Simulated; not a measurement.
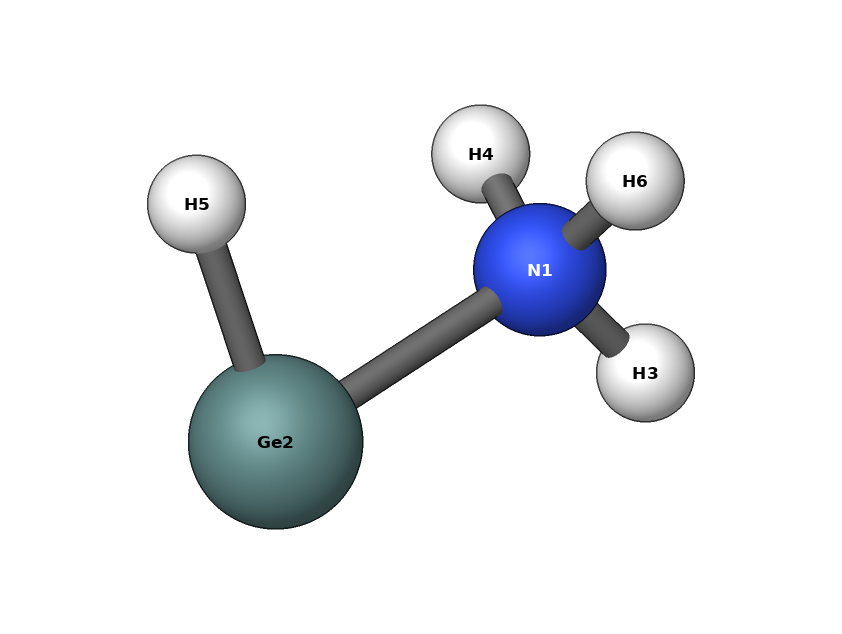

The questions are on Mulliken charges. The species has charge +1 and is a spin singlet. Computed geometry: PBE-D4/def2-SVP optimisation. No frequency run is at hand to confirm it as a minimum. Level of theory: RKS PBE-D4/def2-SVP.

List the Mulliken charges.

| atom | value (e) |
| --- | --- |
| N1 | −0.21 |
| Ge2 | 0.61 |
| H3 | 0.21 |
| H4 | 0.21 |
| H5 | −0.02 |
| H6 | 0.21 |

Mulliken values depend strongly on the basis set and can even reverse the polarity of a bond.

Cost: the run behind this (6 atoms in its input) needed 14 s of wall time on 2 threads of Arm Neoverse V1. The host was shared with other jobs. The program was a development build.
